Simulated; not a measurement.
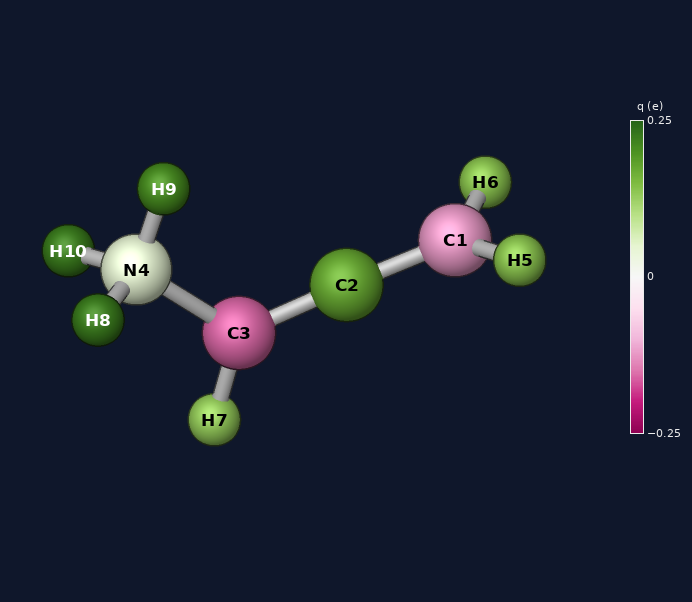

Atoms are coloured by their Mulliken charges. Charge +1, singlet. The geometry was computed by an optimisation with PBE-D4/def2-SVP. No frequency run is at hand to confirm it as a minimum. Method: RKS PBE-D4/def2-SVP.

Give the Mulliken charges atom by atom.

```csv
atom,value (e)
C1,−0.12
C2,0.17
C3,−0.16
N4,0.04
H5,0.14
H6,0.14
H7,0.13
H8,0.22
H9,0.21
H10,0.22
```

Mulliken values depend strongly on the basis set and can even reverse the polarity of a bond.

Time and hardware: the run behind this (10 atoms in its input) took 20 s (wall time) on 2 threads of Arm Neoverse V2. The host was shared, so the time is rough. The program was a development build.
